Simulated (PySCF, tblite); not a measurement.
**C4H7ClGeO: geometry, infrared bands and NMR shifts**

Aim: predict the infrared bands and NMR shifts of C4H7ClGeO (`CO[C]1=C(Cl)[CH2][GeH2]1`).

The runs use tblite 0.8.0 and PySCF 2.14.0, with density-fitted response routines of our own; the level of theory stands in each step. All values are computed, except where a source is named. Atoms count from 0, in the outputs and in this text.

### 1 The molecule as given

14 atoms, charge 0, multiplicity 1; geometry from: force field or distance geometry start.

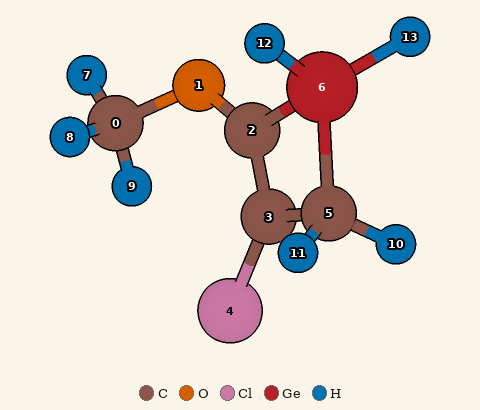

The starting geometry (carbon brown, oxygen orange, chlorine pink, germanium red, hydrogen blue), atoms numbered.

### 2 Relaxing the molecule with GFN2-xTB

What the job is given:

```
{"job": {"kind": "relax", "xc": "GFN2-xTB", "basis": "xTB"}, "charge": 0, "multiplicity": 1}
C      2.442400     0.247000     0.271400
O      1.245300     0.945700     0.621700
C     -0.008900     0.357800     0.479800
C     -0.398500    -0.874200     0.656400
Cl     0.546800    -2.290100     1.191900
C     -1.817900    -0.751600     0.318400
Ge    -1.680100     1.072500    -0.053100
H      3.299400     0.918800     0.492300
H      2.383600    -0.077200    -0.793800
H      2.556000    -0.622700     0.972700
H     -2.442500    -1.062700     1.197500
H     -2.067900    -1.420700    -0.558900
H     -1.683000     1.560400    -1.501800
H     -2.375300     1.996400     0.963400
```

Run with:

```console
OMP_NUM_THREADS=1 python probes_run.py task.json out
```

The driver reads the jobs from task.json and runs them one after another.

Log:

```text
step      E/eV     max force
  0    -614.50978    5.282
  1    -614.97480    1.870
  2    -615.07262    0.872
  3    -615.13826    0.842
  4    -615.18101    0.392
  5    -615.19603    0.340
  6    -615.21081    0.322
  7    -615.21846    0.307
  8    -615.22468    0.158
  9    -615.22830    0.154
 10    -615.23221    0.161
 11    -615.23609    0.173
 12    -615.23927    0.151
 13    -615.24100    0.107
 14    -615.24195    0.070
 15    -615.24286    0.082
 16    -615.24412    0.099
 17    -615.24556    0.125
 18    -615.24687    0.118
 19    -615.24805    0.095
 20    -615.24941    0.112
 21    -615.25137    0.124
 22    -615.25388    0.136
 23    -615.25627    0.130
 24    -615.25832    0.144
 25    -615.26047    0.166
 26    -615.26267    0.140
 27    -615.26490    0.141
 28    -615.26684    0.107
 29    -615.26839    0.096
 30    -615.26993    0.106
 31    -615.27222    0.162
 32    -615.27573    0.221
 33    -615.27962    0.211
 34    -615.28280    0.157
 35    -615.28470    0.215
 36    -615.28736    0.208
 37    -615.28985    0.145
 38    -615.29458    0.106
 39    -615.29706    0.139
 40    -615.29921    0.129
 41    -615.30063    0.082
 42    -615.30201    0.084
 43    -615.30303    0.106
 44    -615.30370    0.100
 45    -615.30431    0.059
 46    -615.30479    0.038
 47    -615.30503    0.029
 48    -615.30516    0.025
 49    -615.30524    0.018
 50    -615.30531    0.021
 51    -615.30537    0.024
 52    -615.30544    0.022
 53    -615.30551    0.018
 54    -615.30559    0.021
 55    -615.30568    0.024
 56    -615.30579    0.028
 57    -615.30593    0.025
 58    -615.30604    0.017
 59    -615.30610    0.015
 60    -615.30612    0.015
 61    -615.30615    0.015
 62    -615.30619    0.017
 63    -615.30624    0.016
 64    -615.30630    0.015
 65    -615.30635    0.014
 66    -615.30638    0.013
 67    -615.30642    0.010
 68    -615.30646    0.012
 69    -615.30649    0.013
 70    -615.30651    0.012
 71    -615.30653    0.011
 72    -615.30656    0.010
```

Hardware: 1 thread of Arm Neoverse V2, shared host.

Relaxation path: (not every step is listed)

```
step  energy from step 0 (eV)  largest force (eV/Å)
   0                   0.0000                5.2822
   1                  -0.4650                1.8699
   2                  -0.5628                0.8723
   3                  -0.6285                0.8423
   4                  -0.6712                0.3917
   5                  -0.6862                0.3402
   6                  -0.7010                0.3218
   7                  -0.7087                0.3068
   8                  -0.7149                0.1577
  13                  -0.7312                0.1074
  18                  -0.7371                0.1182
  23                  -0.7465                0.1304
  28                  -0.7571                0.1067
  33                  -0.7698                0.2110
  38                  -0.7848                0.1063
  43                  -0.7933                0.1057
  48                  -0.7954                0.0253
  53                  -0.7957                0.0181
  58                  -0.7963                0.0167
  63                  -0.7965                0.0161
  67                  -0.7966                0.0105
  68                  -0.7967                0.0124
  69                  -0.7967                0.0134
  70                  -0.7967                0.0124
  71                  -0.7967                0.0110
  72                  -0.7968                0.0102
```

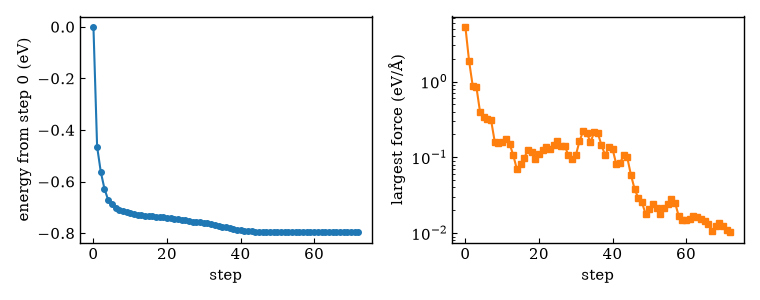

Energy and force, step by step.

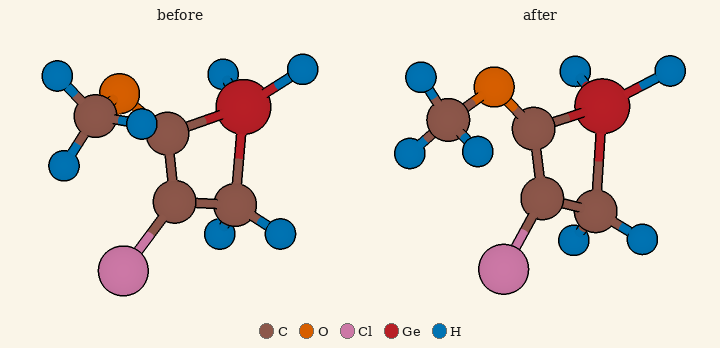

The geometry before (left) and after (right).

Close pairs (by a distance rule), those that changed most:

```
   bond  before (Å)  after (Å)  change (Å)
 C5–Ge6       1.867      1.999      +0.132
 C2–Ge6       1.894      1.965      +0.071
 C3–Cl4       1.785      1.735      -0.049
  O1–C2       1.392      1.345      -0.047
  C3–C5       1.464      1.510      +0.046
 C5–H11       1.131      1.090      -0.042
  C2–C3       1.304      1.340      +0.035
Ge6–H13       1.540      1.506      -0.034
```

The next job starts from the end point, and lists it.

### 3 Vibrational analysis with GFN2-xTB

What the job is given:

```
{"job": {"kind": "ir", "xc": "GFN2-xTB", "basis": "xTB"}, "charge": 0, "multiplicity": 1}
C      2.460085     0.224342     0.437169
O      1.314173     1.022274     0.212848
C      0.111412     0.420145     0.234722
C     -0.327343    -0.832510     0.415844
Cl     0.533429    -2.309553     0.713608
C     -1.834995    -0.842378     0.324886
Ge    -1.706906     1.125661    -0.001308
H      3.310201     0.903640     0.399295
H      2.565660    -0.540040    -0.336706
H      2.418516    -0.257150     1.417235
H     -2.314089    -1.171746     1.246472
H     -2.207632    -1.463344    -0.489271
H     -2.085996     1.648846    -1.360481
H     -2.237194     2.071341     1.043547
```

Log:

```text
mode    cm-1     km/mol
  1      79.4      6.94
  2     110.5      0.03
  3     174.1      4.49
  4     194.4      0.04
  5     253.6      5.47
  6     293.1      0.01
  7     302.9      0.33
  8     319.4     15.04
  9     386.5     31.24
 10     439.3      3.89
 11     522.6     13.20
 12     539.1    103.02
 13     553.4     19.51
 14     687.8      0.02
 15     750.7     45.16
 16     759.7     33.36
 17     810.2    304.76
 18     998.1     82.33
 19    1048.6      4.49
 20    1068.2     10.32
 21    1115.4      2.63
 22    1137.1     45.38
 23    1151.2    109.06
 24    1167.2     75.22
 25    1396.6      1.23
 26    1442.7      0.69
 27    1463.9     11.77
 28    1477.6     14.24
 29    1651.6    129.98
 30    1917.1    266.11
 31    1987.1    466.49
 32    2958.2     17.93
 33    2960.5     30.62
 34    2970.6     18.64
 35    2976.6     27.86
 36    3024.4     20.70
```

Which atoms move in the most intense modes:

```
cm⁻¹  km/mol                               atoms
 539   103.0                  H12 47 %, H13 45 %
 810   304.8                  H12 48 %, H13 48 %
 998    82.3           C0 38 %, O1 24 %, C2 20 %
1151   109.1          C2 25 %, O1 19 %, H11 10 %
1167    75.2  H7 23 %, O1 22 %, C0 12 %, C3 12 %
1652   130.0                    C2 54 %, C3 40 %
1917   266.1                  H13 54 %, H12 45 %
1987   466.5                  H12 54 %, H13 45 %
```

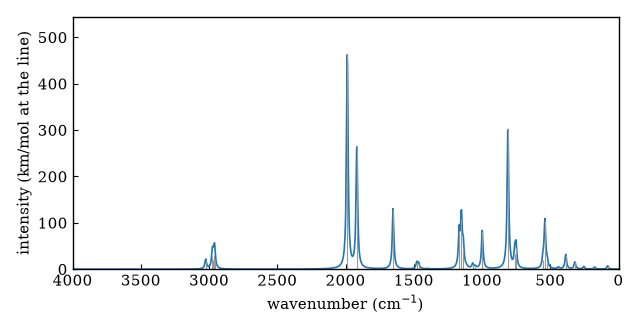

The infrared spectrum from these modes, unscaled. Lines are broadened to a width of 14 cm⁻¹ (Lorentzian).

### 4 Shielding tensors: PBE0/pcSseg-1

Settings changed since step 3:

```diff
@@ -1,2 +1,2 @@
-{"job": {"kind": "ir", "xc": "GFN2-xTB", "basis": "xTB"}, "charge": 0, "multiplicity": 1}
+{"job": {"kind": "nmr", "xc": "PBE0", "basis": "pcSseg-1"}, "charge": 0, "multiplicity": 1}
 C      2.460085     0.224342     0.437169
```

Level: GIAO PBE0/pcSseg-1 NMR shielding, non-relativistic, gas phase.

Log:

```text
coarse grid: 56936 points
cycle   1  E = -2767.9658359447  dE =  3.420e-01  |g| = 9.725e-01  |ddm| = 3.695e+00
cycle   2  E = -2767.8969349426  dE =  6.890e-02  |g| = 1.112e+00  |ddm| = 1.329e+00
cycle   3  E = -2768.0466150238  dE = -1.497e-01  |g| = 2.117e-01  |ddm| = 9.459e-01
cycle   4  E = -2768.0536733804  dE = -7.058e-03  |g| = 9.123e-02  |ddm| = 2.354e-01
cycle   5  E = -2768.0551957849  dE = -1.522e-03  |g| = 1.992e-02  |ddm| = 9.344e-02
cycle   6  E = -2768.0552894271  dE = -9.364e-05  |g| = 5.979e-03  |ddm| = 2.235e-02
cycle   7  E = -2768.0552962044  dE = -6.777e-06  |g| = 1.090e-03  |ddm| = 5.021e-03
final grid: 118432 points
cycle   8  E = -2768.0552603746  dE =  1.107e-07  |g| = 1.340e-03  |ddm| = 2.485e-03
cycle   9  E = -2768.0552598968  dE =  4.778e-07  |g| = 1.954e-03  |ddm| = 3.021e-03
cycle  10  E = -2768.0552607853  dE = -8.885e-07  |g| = 1.730e-04  |ddm| = 1.856e-03
cycle  11  E = -2768.0552607922  dE = -6.911e-09  |g| = 6.189e-05  |ddm| = 2.402e-04
cycle  12  E = -2768.0552607930  dE = -7.867e-10  |g| = 1.025e-05  |ddm| = 5.639e-05
converged SCF energy = -2768.0552607930

GIAO shielding tensors (ppm)
atom      isotropic    diamagn.    paramagn.     s11        s22        s33       span
  0 C      127.554     245.126    -117.572    101.870    106.616    174.175     72.305
  1 O      216.146     396.244    -180.098    102.011    264.350    282.077    180.066
  2 C       26.619     252.515    -225.896    -51.395     51.794     79.458    130.853
  3 C       74.668     258.265    -183.597      8.419    101.816    113.768    105.349
  4 Cl     699.171    1147.912    -448.741    497.644    612.192    987.676    490.032
  5 C      163.896     250.173     -86.277    148.202    154.613    188.872     40.671
  6 Ge    1497.391    2755.175   -1257.784   1420.139   1530.956   1541.077    120.939
  7 H       27.907      27.957      -0.050     23.932     26.017     33.772      9.839
  8 H       27.393      29.719      -2.326     23.245     27.017     31.919      8.674
  9 H       27.386      29.358      -1.972     23.192     27.124     31.842      8.650
 10 H       29.720      29.357       0.364     26.072     27.075     36.014      9.941
 11 H       29.734      29.593       0.141     26.071     27.083     36.048      9.976
 12 H       26.953      28.332      -1.379     20.669     21.668     38.522     17.852
 13 H       26.939      28.286      -1.347     20.671     21.640     38.505     17.835
```

Run time: 26 s. Hardware: 1 thread of Arm Neoverse V2, shared host; peak memory 0.97 GiB.

Shifts follow as δ = σ(reference) − σ, with reference shieldings (ppm) from runs at the same level and on the same kind of geometry: 1H TMS 31.72, 13C TMS 186.9, 17O H2O 336.1, 73Ge GeMe4 1331, 35Cl HCl 950. The references are single molecules in the gas phase, so shifts against H2O, NH3, PH3, H3PO4 or CFCl3 are not on the usual liquid scales and can be off by tens of ppm. Atoms listed in one row are averaged.

```
     atoms                                                  environment  σ (ppm)  δ (ppm)
        C2                                 alkene carbon bearing oxygen     26.6    160.3
        C3                β carbon of an enol-ether or enamine type C=C     74.7    112.3
        C0                                    methyl carbon bonded to O    127.6     59.4
        C5                                 allylic sp3 CH2 bonded to Ge    163.9     23.0
  H12, H13  hydrogen on a germanium bonded to 2 C, in a 4-membered ring    26.95     4.77
H7, H8, H9                      hydrogen on a methyl carbon bonded to O    27.56     4.15
  H10, H11                  hydrogen on an allylic sp3 CH2 bonded to Ge    29.73     1.99
        O1                                                 ether oxygen    216.1    119.9
       Cl4                                         chlorine bonded to C      699      251
       Ge6           germanium bonded to 2 C, 2 H, in a 4-membered ring     1497     -166
```

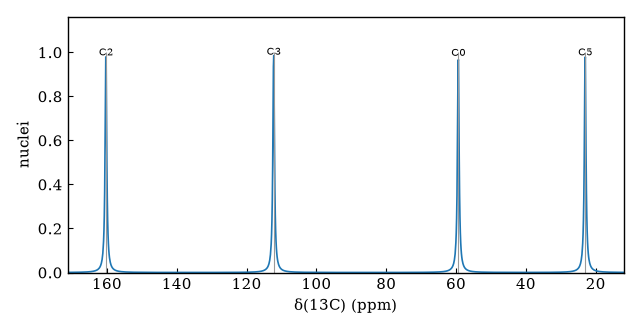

13C lines at the computed shifts, without couplings. Lines are broadened to a width of 0.55 ppm (Lorentzian).

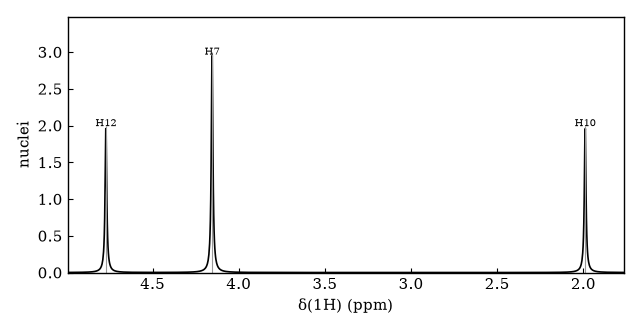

1H lines at the computed shifts, without couplings. Lines are broadened to a width of 0.01 ppm (Lorentzian).

Charges from the same density, by scheme (e):

```
atoms  Mulliken    IAO  Hirshfeld  ESP fit
   C0     -0.04  -0.21      -0.04    -0.05
   O1     -0.47  -0.32      -0.12    -0.28
   C2      0.03  -0.05      -0.03     0.06
   C3     -0.22  -0.11      -0.03     0.02
  Cl4     -0.10  -0.05      -0.04    -0.11
   C5     -0.34  -0.49      -0.16    -0.43
  Ge6      0.50   0.64       0.35     0.32
```

Mulliken charges:

C0 -0.04; O1 -0.47; C2 0.03; C3 -0.22; Cl4 -0.10; C5 -0.34; Ge6 0.50; H7 0.13; H8 0.12; H9 0.12; H10 0.15; H11 0.15; H12 -0.01; H13 -0.01

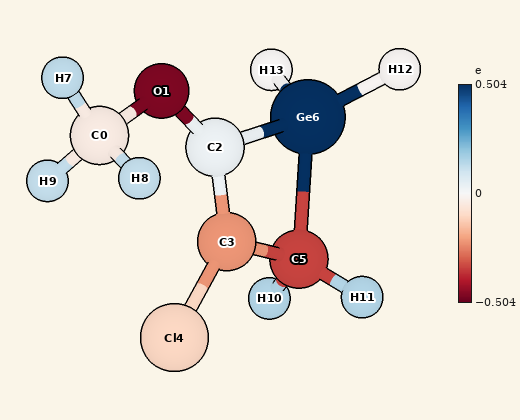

Mulliken charges, as colours on the atoms.

Mayer bond orders: C0–O1 0.88, O1–C2 1.07, C2–C3 1.55, C3–Cl4 1.01, C3–C5 0.98, C5–Ge6 0.94, Ge6–C2 0.89.

Ring of atoms C2, C3, C5, Ge6: NICS(0) -8.8, NICS(1) -3.6, NICS(1)zz 0.7 ppm (means of both faces).

### 5 Results

| quantity | value |
| --- | --- |
| strongest single infrared mode (GFN2-xTB) | 1987 cm⁻¹, 466 km/mol |
| zero-point energy (GFN2-xTB) | 58.7 kcal/mol |
| 13C shifts against TMS (PBE0/pcSseg-1) | 160.3, 112.3, 59.4, 23.0 ppm |
| 1H shifts against TMS (PBE0/pcSseg-1, means over atoms taken as alike) | 4.77, 4.15, 1.99 ppm |
| 17O shifts against H2O (PBE0/pcSseg-1) | 119.9 ppm |
| 35Cl shifts against HCl (PBE0/pcSseg-1) | 251 ppm |
| 73Ge shifts against GeMe4 (PBE0/pcSseg-1) | -166 ppm |

In words: Over 72 steps the energy fell by 0.797 eV; of the close pairs, C5–Ge6 changed most, 1.867 to 1.999 Å. All 36 modes are real, so the xTB geometry is a minimum. The strongest single mode, at 1987 cm⁻¹, moves mainly H12 and H13. GFN2-xTB is a fitted tight-binding method: band positions and strengths are rough. Its intensities can rank the bands wrongly. C2 (alkene carbon bearing oxygen) lies farthest downfield among carbon, at 160.3 ppm; an sp2 carbon further deshielded by the attached heteroatom. At PBE0/pcSseg-1: Shielding is most anisotropic at Cl4 (span 490 ppm, paramagnetic term -449 ppm). Spin-orbit coupling is left out, which matters for shieldings and couplings at and beside the heavy atoms.
